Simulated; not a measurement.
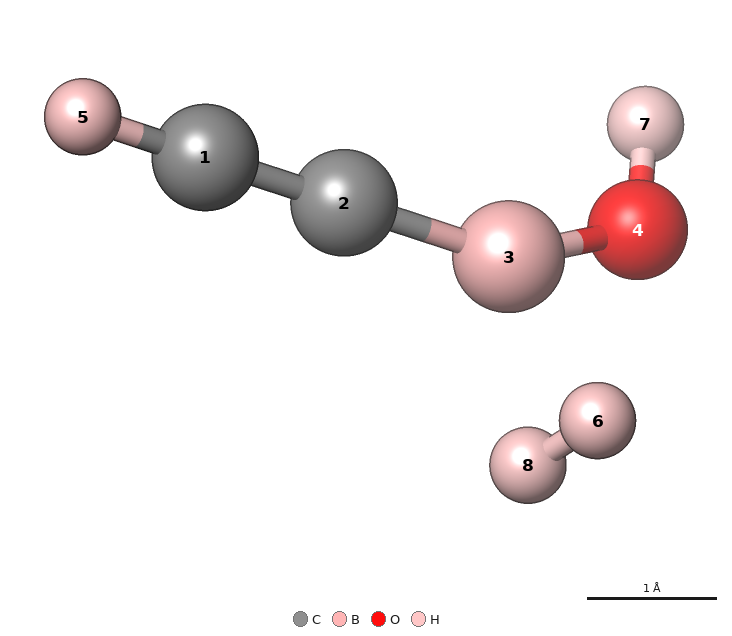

Orthographic view. Atoms fade into the background with distance from the viewer. The species has charge +1 and is a spin singlet. The computed structure is the end point of a PBE-D4/def2-SVP optimisation. No frequency run is at hand to confirm it as a minimum.

Write the connection table.

C1: C2, H5
C2: C1, B3
B3: C2, O4
O4: B3, H7
H5: C1
H6: H8
H7: O4
H8: H6

Timing: the run behind this (8 atoms in its input) needed 9.5 s (wall time) on 2 threads of Intel Xeon 6975P-C. The host was shared, and the program was a development build.
